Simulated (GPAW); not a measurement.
## Dielectric function and optical constants of WS2 (Tungstenite)

Wanted: where WS2 (Tungstenite) starts to absorb, how strongly, and its refractive index. The cell comes from an older database entry, whose edges can differ from later determinations, mostly by under a per cent.

Calculated with GPAW 26.7.0; DFT, PBE, plane-wave PAW (GPAW data sets), scalar-relativistic, RPA, optical limit.

The database entry behind the starting cell differs from later determinations by our own check (an axis about 1.4 % long against later determinations), so it need not match the best structure at ambient conditions.

**1. The starting structure**

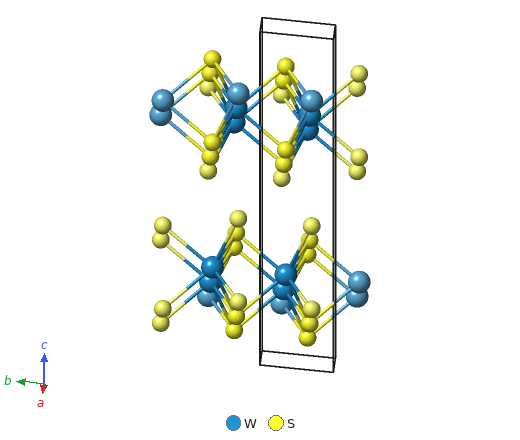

The starting structure, seen from a free direction (tungsten blue, sulfur yellow). 2×2×1 cells are drawn. Some periodic images of atoms are drawn too.

**2. Ground state**

First the ground state: is it a metal or has it a gap?

This step: DFT, PBE, plane-wave PAW (GPAW data sets), scalar-relativistic, ground state (GPAW 26.7.0).

gs.py

```python
from ase import Atoms
from ase.dft.bandgap import bandgap
from gpaw import GPAW, PW, FermiDirac

atoms = Atoms(['W', 'W', 'S', 'S', 'S', 'S'],
              cell=[[3.180000000000, 0.000000000000, 0.000000000000],
                    [-1.590000000000, 2.753960784000, 0.000000000000],
                    [0.000000000000, 0.000000000000, 12.500000000000]],
              scaled_positions=[[0.666666666700, 0.333333333300, 0.750000000000],
                                [0.333333333300, 0.666666666700, 0.250000000000],
                                [0.666666666700, 0.333333333300, 0.375000000000],
                                [0.333333333300, 0.666666666700, 0.875000000000],
                                [0.666666666700, 0.333333333300, 0.125000000000],
                                [0.333333333300, 0.666666666700, 0.625000000000]],
              pbc=[True, True, True])
atoms.calc = GPAW(mode=PW(500), xc='PBE', kpts={'size': (9, 9, 2), 'gamma': True},
                  occupations=FermiDirac(0.05), maxiter=150, txt='gs.txt')
print('energy (eV)', atoms.get_potential_energy())
print('Fermi level (eV)', atoms.calc.get_fermi_level())
print('valence electrons', atoms.calc.get_number_of_electrons())
print('gap (eV)', bandgap(atoms.calc, output=None)[0])
print('direct gap (eV)', bandgap(atoms.calc, direct=True, output=None)[0])
atoms.calc.write('gs.gpw')
```

The run is started by

```sh
> OMP_NUM_THREADS=1 python gs.py
```

Numbers of over 12 decimals in the logs are rounded to 6 here.

The log of the run:

```text
__  _  _
 | _ |_)|_||  |
 |__||  | ||/\| - 26.7.0

Versions:
  Python: 3.12.14
  ASE:    3.29.0
  Numpy:  2.5.5
  Scipy:  1.18.1
  Libxc:  7.0.0

Input parameters:
  mode=PW(ecut=500.0),
  kpts=MonkhorstPack(size=(9, 9, 2), gamma=True),
  maxiter=150,
  occupations=Occupations(name='fermi-dirac', width=0.05, fixmagmom=False),
  xc=XC(name='PBE')

Diagonalizing LCAO Hamiltonian
Converting LCAO to pw mode

        S

           W
        S

           S
        W

           S

Atoms  # Å, Bohr magnetons
|   | symbol |         x |        y |         z |    initial magnetic moments |
| 0 |      W |  1.590000 | 0.917987 |  9.375000 | ( 0.0000,  0.0000,  0.0000) |
| 1 |      W | -0.000000 | 1.835974 |  3.125000 | ( 0.0000,  0.0000,  0.0000) |
| 2 |      S |  1.590000 | 0.917987 |  4.687500 | ( 0.0000,  0.0000,  0.0000) |
| 3 |      S | -0.000000 | 1.835974 | 10.937500 | ( 0.0000,  0.0000,  0.0000) |
| 4 |      S |  1.590000 | 0.917987 |  1.562500 | ( 0.0000,  0.0000,  0.0000) |
| 5 |      S | -0.000000 | 1.835974 |  7.812500 | ( 0.0000,  0.0000,  0.0000) |

Unit cell  # Å
| periodic |         x |        y |         z |   lengths |     angles |
|      yes |  3.180000 | 0.000000 |  0.000000 |  3.180000 |  90.000000 |
|      yes | -1.590000 | 2.753961 |  0.000000 |  3.180000 |  90.000000 |
|      yes |  0.000000 | 0.000000 | 12.500000 | 12.500000 | 120.000000 |

Number of symmetries: 12
Symmetry operations  # r_c * U_cc + t_c -> r_c
|    | kind |            matrix            |
|  0 |  σ   |  1, 1, 0,  0,-1, 0,  0, 0, 1 |
|  1 |  S6  |  1, 1, 0, -1, 0, 0,  0, 0,-1 |
|  2 |  E   |  1, 0, 0,  0, 1, 0,  0, 0, 1 |
|  3 |  C2  |  1, 0, 0, -1,-1, 0,  0, 0,-1 |
|  4 |  C2  |  0, 1, 0,  1, 0, 0,  0, 0,-1 |
|  5 |  C3  |  0, 1, 0, -1,-1, 0,  0, 0, 1 |
|  6 |  S6  |  0,-1, 0,  1, 1, 0,  0, 0,-1 |
|  7 |  σ   |  0,-1, 0, -1, 0, 0,  0, 0, 1 |
|  8 |  σ   | -1, 0, 0,  1, 1, 0,  0, 0, 1 |
|  9 |  i   | -1, 0, 0,  0,-1, 0,  0, 0,-1 |
| 10 |  C3  | -1,-1, 0,  1, 0, 0,  0, 0, 1 |
| 11 |  C2  | -1,-1, 0,  0, 1, 0,  0, 0,-1 |

BZ-sampling:
  Number of BZ points: 162
  Number of IBZ points: 24

  Monkhorst-Pack size: [9, 9, 2]
  Monkhorst-Pack shift: [0.0, 0.0, 0.25]

K-points  # in reciprocal-cell coordinates
|     |                                coordinates |     weight |
|   0 | (  0.00000000,   0.00000000,   0.00000000) | 0.00617284 |
|   1 | (  0.00000000,   0.00000000,   0.50000000) | 0.00617284 |
|   2 | (  0.11111111,   0.00000000,   0.00000000) | 0.03703704 |
|   3 | (  0.11111111,   0.00000000,   0.50000000) | 0.03703704 |
|   4 | (  0.22222222,  -0.11111111,   0.00000000) | 0.03703704 |
|   5 | (  0.22222222,  -0.11111111,   0.50000000) | 0.03703704 |
|   6 | (  0.22222222,   0.00000000,   0.00000000) | 0.03703704 |
|   7 | (  0.22222222,   0.00000000,   0.50000000) | 0.03703704 |
|   8 | (  0.33333333,  -0.11111111,   0.00000000) | 0.07407407 |
|   9 | (  0.33333333,  -0.11111111,   0.50000000) | 0.07407407 |
| ... |                                            |            |
|  23 | (  0.44444444,   0.44444444,   0.50000000) | 0.03703704 |

Plane wave coefficients: 2802
Cutoff: 500.0 eV

Spin-components: 1 (collinear spins)
Bands:           36
Projectors:      32
Spin-degeneracy: 2
Datatype:        complex128

Parallelization:
  kpt:    1
  domain: 1
  band:   1

Density:
  Valence electrons: 52.0
  Components: 1
  Grid points: [18 18 70]
  Charge: 0.0  # |e|

Potential:
  Grid points: [18 18 70]

species:
  W:
    name:    Tungsten
    id:
    Z:       74.0
    valence: 14
    core:    60
    charge:  0.0  # [|e|]
    compensation charges:
      type: gauss
      rc: 0.40  # [Å]
      lmax: 2
    cutoffs:
      filter: 2.36  # [Å]
      core: 3.02  # [Å]
    projectors
    | kind |    occ | energy [eV] | rcut [Å] |
    |   5s |  2.000 |     -78.830 |    1.344 |
    |   6s |  2.000 |      -5.697 |    1.344 |
    |   5p |  6.000 |     -43.233 |    1.355 |
    |   6p |  0.000 |      -1.367 |    1.355 |
    |   5d |  4.000 |      -4.494 |    1.228 |
    |    d |        |      22.717 |    1.228 |

    Using partial waves for W as LCAO basis

  S:
    name:    Sulfur
    id:
    Z:       16.0
    valence: 6
    core:    10
    charge:  0.0  # [|e|]
    compensation charges:
      type: gauss
      rc: 0.24  # [Å]
      lmax: 2
    cutoffs:
      filter: 1.77  # [Å]
      core: 1.66  # [Å]
    projectors
    | kind |    occ | energy [eV] | rcut [Å] |
    |   3s |  2.000 |     -17.254 |    0.974 |
    |   3p |  4.000 |      -7.008 |    0.979 |
    |    s |        |       9.957 |    0.974 |
    |    p |        |      20.203 |    0.979 |
    |    d |        |       0.000 |    0.900 |

    Using partial waves for S as LCAO basis

Reference energy: -920973.822900  # eV

eigensolver:
  PPCG
  Converge bands: occupied
  niter=2

density mixing:
  MSR1-Mixer
  Pratt-step length: 0.05
  Maximum mixing coefficient: 0.75
  Old densities: 10
  SVD Regularization: 0.005
  Good broyden scale: 1.0
  Trust region scale: 1.0
  Backstep threshold: 4.0
  History deletion threshold: 6.0
  Fourier metric: weight=20.0, sigma=0.015

occupation numbers:
  Fermi-Dirac:
    width: 0.0500  # eV

poisson solver:
  ecut: 4000.0  # eV

xc functional:
  name: PBE with 2 nearest neighbor stencil

convergence criteria:
- Maximum [total energy] change in last 3 cyles: 0.0005 eV / valence electron
- Maximum integral of absolute [dens]ity change: 0.0001 electrons / valence electron
- Maximum integral of absolute [eigenst]ate change: 4e-08 eV^2 / valence electron
maximum number of iterations: 150

SCF iterations
|iter     |      energy | eigst |  dens |
|iter:   1||  -45.024504 | +0.20 |       |
|iter:   2||  -45.012569 | -1.54 | -1.17 |
|iter:   3||  -44.796379 | -1.24 | -1.22 |
|iter:   4||  -44.475101 | -1.80 | -1.41 |
|iter:   5||  -44.434456 | -2.46 | -1.77 |
|iter:   6||  -44.437649 | -3.74 | -2.14 |
|iter:   7||  -44.437747c| -4.77 | -2.96 |
|iter:   8||  -44.437740c| -5.99 | -3.52 |
|iter:   9||  -44.437741c| -7.33 | -4.33c|
|iter:  10||  -44.437741c| -8.00c| -5.02c|

Converged in 10 steps
SCF loop duration: 18.349 s (1.835 s/step)
Energy contributions relative to reference atoms: (reference = -920973.822900)

Energy contributions:
  Kinetic:          33.664184
  Coulomb:         -37.552498
  Zero:              0.257704
  External:          0.000000
  Xc:              -40.807130
  Entropy:          -0.000001
  Spinorbit:         0.000000
  ----------------------------
  Free energy:     -44.437741
  Extrapolated:    -44.437741

dipole moment: (0.000004, 0.000006, 0.000029)  # |e|*Ang

Fermi level: 8.946
Eigenvalues  # (at kpt = [0.000, 0.000, 0.000])
| band index |      eig [eV] | occ [0-2] |
|          0 |       -65.998 |     2.000 |
|        ... |               |           |
|         18 |         4.927 |     2.000 |
|         19 |         6.149 |     2.000 |
|         20 |         6.149 |     2.000 |
|         21 |         6.191 |     2.000 |
|         22 |         6.191 |     2.000 |
|         23 |         6.876 |     2.000 |
|         24 |         7.354 |     2.000 |
|         25 |         8.446 |     2.000 |
|         26 |        10.688 |     0.000 |
|         27 |        10.688 |     0.000 |
|         28 |        10.695 |     0.000 |
|         29 |        10.695 |     0.000 |
|         30 |        10.789 |     0.000 |
|         31 |        10.789 |     0.000 |
|         32 |        10.940 |     0.000 |
|         33 |        10.940 |     0.000 |
|        ... |               |           |
|         35 |        13.282 |     0.000 |

Gap: 1.141 eV
Transition (v -> c):
  (s=0, k=0, n=25, [0.00, 0.00, 0.00]) -> (s=0, k=8, n=26, [0.33, -0.11, 0.00])
Direct/indirect transitions are different
Direct gap: 1.737 eV
Transition at: (s=0, k=12, n=25, [0.33, 0.33, 0.00])

--- standard output ---
energy (eV) -44.437740507469
Fermi level (eV) 8.945531
valence electrons 52.0
gap (eV) 1.141439
direct gap (eV) 1.736505
```

Elapsed: 22 s, on 1 thread of AMD EPYC 9R45 (Zen 5), shared host; peak memory 0.22 GiB.

Numbers from this step:

- energy: -44.44 eV
- Fermi energy: 8.946 eV
- gap on the k-mesh: 1.141 eV
- direct gap on the mesh: 1.737 eV
- electrons: 52

There is a gap, 1.14 eV on this mesh (points off the mesh can give less), so no carriers' term is needed.

**3. Bands for the response**

At the fixed density, many empty bands are solved on the mesh of the response, since the spectrum sums over them.

This step: DFT, PBE, plane-wave PAW (GPAW data sets), scalar-relativistic, bands at fixed density (GPAW 26.7.0).

nscf.py

```python
from ase.dft.bandgap import bandgap
from gpaw import GPAW, FermiDirac

calc = GPAW('gs.gpw').fixed_density(kpts={'size': (12, 12, 3), 'gamma': True}, nbands=81, convergence={'bands': 75},
                                    occupations=FermiDirac(0.001), txt='nscf.txt')
print('gap (eV)', bandgap(calc, output=None)[0])
print('direct gap (eV)', bandgap(calc, direct=True, output=None)[0])
print('top band over the Fermi level (eV)', min(calc.get_eigenvalues(kpt=k)[74] for k in range(len(calc.get_ibz_k_points()))) - calc.get_fermi_level())
calc.write('full.gpw', mode='all')
```

The run is started by

```sh
> OMP_NUM_THREADS=1 python nscf.py
```

The log of the run:

```text
Diagonalizing LCAO Hamiltonian
Converting LCAO to pw mode
convergence criteria:
- Maximum integral of absolute [eigenst]ate change: 4e-08 eV^2 / valence electron
maximum number of iterations: 150

SCF iterations
|iter     |      energy | eigst |  dens |
|iter:   1||             | +3.33 |       |
|iter:   2||             | +2.13 |       |
|iter:   3||             | +1.20 |       |
|iter:   4||             | +0.34 |       |
|iter:   5||             | -0.30 |       |
|iter:   6||             | -0.86 |       |
|iter:   7||             | -1.40 |       |
|iter:   8||             | -1.88 |       |
|iter:   9||             | -2.39 |       |
|iter:  10||             | -2.88 |       |
|iter:  11||             | -3.42 |       |
|iter:  12||             | -3.94 |       |
|iter:  13||             | -4.50 |       |
|iter:  14||             | -5.03 |       |
|iter:  15||             | -5.56 |       |
|iter:  16||             | -6.07 |       |
|iter:  17||             | -6.55 |       |
|iter:  18||             | -7.03 |       |
|iter:  19||             | -7.37 |       |
|iter:  20||             | -7.72c|       |
SCF steps: 20
  __  _  _
 | _ |_)|_||  |
 |__||  | ||/\| - 26.7.0

Versions:
  Python: 3.12.14
  ASE:    3.29.0
  Numpy:  2.5.5
  Scipy:  1.18.1
  Libxc:  7.0.0

Input parameters:
  mode=PW(ecut=500.0),
  convergence={'bands': 75},
  gpts=array([18, 18, 70]),
  kpts=MonkhorstPack(size=(12, 12, 3), gamma=True),
  maxiter=150,
  nbands=81,
  occupations=Occupations(name='fermi-dirac', width=0.001, fixmagmom=False),
  parallel={},
  xc=XC(name='PBE')

--- standard output ---
gap (eV) 1.045039
direct gap (eV) 1.736505
top band over the Fermi level (eV) 23.762729
```

The job ended after 2.6 min (1 thread; peak memory 0.39 GiB).

Numbers from this step:

| Quantity | Value |
| --- | --- |
| gap on the k-mesh | 1.045 eV |

**4. Dielectric function, RPA**

Transitions between filled and empty bands, summed over the zone, give the optical response, so mesh, band count and broadening shape it.

The induced potential is part of this response.

This step: DFT, PBE, plane-wave PAW (GPAW data sets), scalar-relativistic, RPA, optical limit (GPAW 26.7.0).

df.py

```python
from gpaw.response.df import DielectricFunction

df = DielectricFunction('full.gpw', frequencies={'type': 'nonlinear', 'domega0': 0.03, 'omega2': 8},
                        ecut=50,
                        eta=0.15,
                        nbands=75,
                        txt='df.txt')
for direction in ['x', 'z']:
    df.get_dielectric_function(xc='RPA', direction=direction, filename=f'df_{direction}.csv')
```

The run is started by

```sh
> OMP_NUM_THREADS=1 python df.py
```

The log of the run:

```text
Using integrator: PointIntegrator
NonLinearFrequencyDescriptor(from 0.000 to 101.651 eV, 542 points)
Nonperiodic BCs:  [False False False]
Using integrator: PointIntegrator
NonLinearFrequencyDescriptor(from 0.000 to 101.651 eV, 542 points)
Nonperiodic BCs:  [False False False]

Calculating chi0 body with:
    Ground state adapter containing:
    Number of spins: 1
    Number of kpoints: 432
    Number of irreducible kpoints: 50
    Number of completely occupied states: 26
    Number of partially occupied states: 26

    Linear response parametrization:
    q_c: [0.0, 0.0, 0.0]
    Number of frequency points: 542
    Planewave cutoff: 50.0
    Number of bands: 75
    Number of planewaves: 81
    Broadening (eta): 0.15

Integrating chi0 body.

Symmetries of q_c:
    Direct symmetries (Uq -> q): 12
    Indirect symmetries (TUq -> q): 0
In total 12 allowed symmetries.

50 groups of equivalent kpoints. 88.425926% reduction.

Integral kind: spectral function

Calculating chi0 optical extensions with:
    Ground state adapter containing:
    Number of spins: 1
    Number of kpoints: 432
    Number of irreducible kpoints: 50
    Number of completely occupied states: 26
    Number of partially occupied states: 26

    Linear response parametrization:
    Number of frequency points: 542
    Planewave cutoff: 50.0
    Number of bands: 75
    Number of planewaves: 81
    Broadening (eta): 0.15
Integrating chi0 head and wings.

Symmetries of q_c:
    Direct symmetries (Uq -> q): 12
    Indirect symmetries (TUq -> q): 0
In total 12 allowed symmetries.

50 groups of equivalent kpoints. 88.425926% reduction.

Integral kind: spectral function wings
```

Run time: 25 s. Hardware: 1 thread; peak memory 0.42 GiB.

Numbers from this step:

```
electronic dielectric constant ε∞, mean over x, y and z (by symmetry where fewer were run) : 9.929
main peak of Im epsilon, first axis                                                        : 3.336 eV
```

Some rows of df_x.csv (energy; Re and Im without local fields; Re and Im with them):

```text
0.000000, 13.099007, 0.000000, 12.331234, 0.000000
0.429336, 13.284421, 0.134846, 12.498463, 0.121431
0.878195, 13.946662, 0.333630, 13.093117, 0.298266
1.347938, 15.539450, 0.840644, 14.507617, 0.738928
1.840057, 17.059534, 4.140078, 15.881959, 3.606161
2.356191, 21.430235, 10.707786, 19.996867, 8.436340
2.898142, 13.112986, 16.081790, 14.562671, 14.310694
3.467895, 6.295307, 14.132550, 7.120958, 15.294664
4.067647, 5.897526, 11.301645, 4.769114, 11.947020
4.699832, 2.772098, 13.607303, 2.003092, 12.973631
5.367152, -0.066111, 9.894118, -0.649072, 9.238953
6.072622, -0.423239, 9.616431, -0.451488, 8.711955
6.819608, -1.840396, 7.279811, -1.478452, 6.655030
7.611886, -1.965386, 5.370636, -2.027619, 5.228461
8.453705, -0.569807, 4.194363, -0.688195, 3.977012
9.349861, -0.157567, 4.336091, -0.486747, 4.011644
10.305790, -0.485405, 3.890950, -0.665837, 3.170377
11.327680, -1.310709, 4.304522, -0.948637, 3.545309
12.422601, -1.431036, 2.818836, -1.082784, 2.328587
13.598673, -1.530196, 2.238869, -1.105368, 1.873534
```

(Part 1 of 2 ends here.)

[Machine, clock and banner lines and Python warnings are left out of the logs.]

[Logs are printed without paths, hosts, clocks, repeated set-up lines and the standing remarks that a program may print on its own settings, such as how far it seeks lower states.]

[Hosts, paths, dates, database ids (printed as entryN), source tags and the programs' standing remarks are cut or masked in the printed files.]
